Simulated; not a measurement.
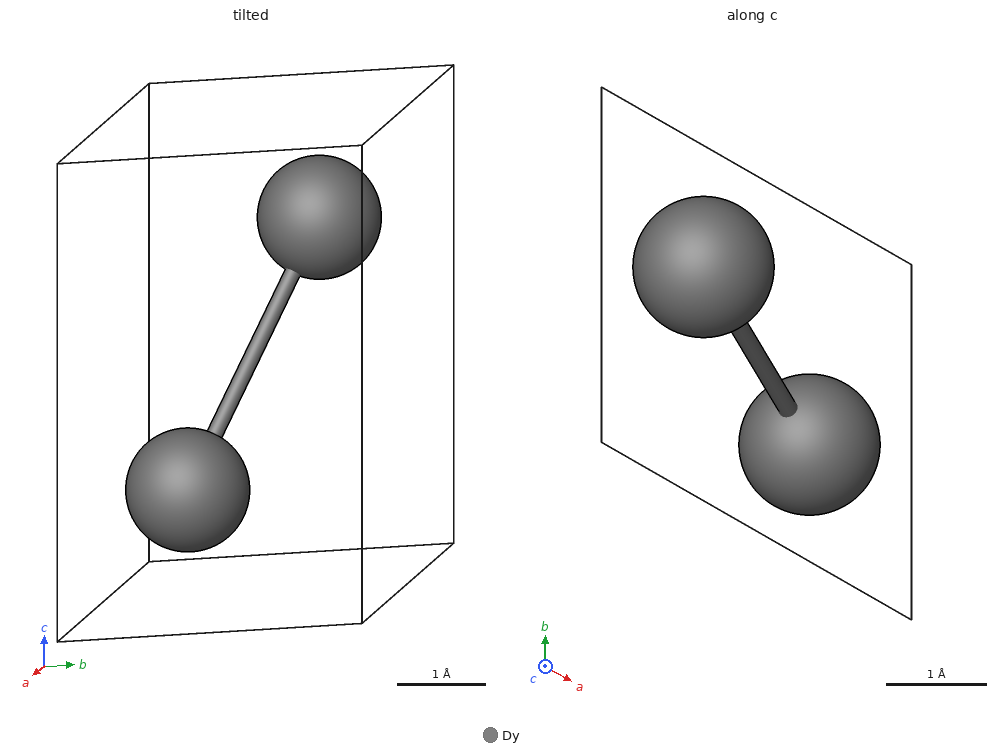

The crystal in a ball-and-stick representation, seen slightly off an axis and along the c axis. Lines trace the edges of the unit cell.

Cell dimensions are a = 3.60 Å, b = 3.58 Å, c = 5.69 Å, α = 90.00°, β = 90.00°, γ = 119.82°.

Q: What is the number of atoms per cell?

A: 2 (dysprosium), counting shared atoms by their share.

Q: How do the bonded atoms link up through the crystal?

A: The bonds build a three-dimensional framework.

Q: What structure would it have without the distortion?

A: Strictly the space group is Cmcm (No. 63, within 0.01 Å). It is a distorted form of a primitive hexagonal structure, space group P6_3/mmc (No. 194) within 0.25 Å: hexagonal close-packed (Mg type).

The model was built from the standard structure of this element. It was relaxed at fixed volume with the program, DFT PBE+U, scalar-relativistic, plane waves, PAW.

The PBE+U fixed-volume relaxation behind this (2 atoms in its input) needed 8.5 s of wall time on 4 threads (processor not recorded). The program was a development build.
